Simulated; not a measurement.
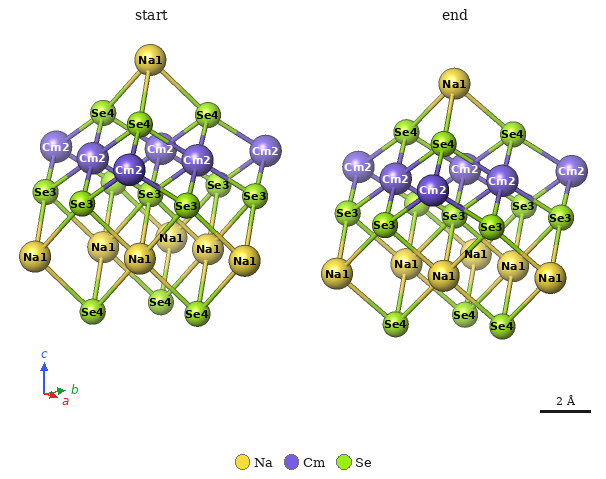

The structure of crystalline NaCmSe₂ (built on the NaFeO2 type) (coarse preliminary run) before (left) and after (right) a relaxation, at one scale.

A ball-and-stick model of the atoms within 5.8 Å of the atom that moves most (axes of the conventional cell (3 times the calculation's cell)), seen slightly off an axis. Lengths and directions refer to the drawn axes.

Computed with an electronic-structure code, DFT PBE, scalar-relativistic, plane waves, PAW.

Input file:
```yaml
crystal:
  lattice:
    - [2.1658030467, 1.2504269721, 7.8626915253]
    - [-2.1658030467, 1.2504269721, 7.8626915253]
    - [0.0, -2.500853944, 7.8626915253]
  atoms:
    - { symbol: Na, position: [0.5, 0.5, 0.5] }
    - { symbol: Cm, position: [0.0, 0.0, 0.0], spin: 7.37 }
    - { symbol: Se, position: [0.2667, 0.2667, 0.2667] }
    - { symbol: Se, position: [0.7333, 0.7333, 0.7333] }
basis:
  ecutwfc: 420
  ecutrho_ratio: 4
kpoints:
  mp_grid: { grid: [6, 6, 6] }
hamiltonian:
  xc: pbe
scf:
  occupations: { method: gaussian, width: 0.05 }
  lower_state_search: "off"
output:
  forces: true
  stress: true
  eigenvalues: true
  populations: true
magnetization:
  spin_polarized: true
relax:
  f_tol: 0.04
  max_steps: 40
  cell: { stress_tol: 0.4, fix: [volume] }
checkpoint:
  read: start.run
  write: ck
  compress: false
  write_wavefunctions: false
  write_every: 100000
```

Question: What changed between the two?

Answer: The largest moves relative to the cell, 0.096 Å, are those of Se3 and Se4. Se3 goes along −c. Na and Cm stay in place. The drawn cell changes at constant volume: a = b 4.332 → 4.411 Å (+1.8 %), c 23.588 → 22.750 Å (−3.6 %). Some distances before and after: Na1–Se3 3.438 → 3.352 Å, Cm2–Se3 2.954 → 3.014 Å. Bond angles that change, for instance: Se3–Na1–Se3 78.1° → 82.3°, Na1–Se3–Na1 78.1° → 82.3°, Se3–Na1–Se4 101.9° → 97.7°. The space group stays R-3m (No. 166). Over 2 accepted moves (3 points after the start) the energy falls by 17.0 meV per atom. Largest force component: 0.48 eV/Å at the start, 0.0051 eV/Å at the end. The pressure goes from −2.37 to −3.92 GPa. At 1 point the geometry stayed and the basis and grid were re-selected for the new cell (energy shift of less than 0.05 meV per atom at most each time). The run may lie on a higher electronic state than the lowest, so the end point isn't shown to be the ground-state structure. The run took about 90 core-seconds on a shared host.
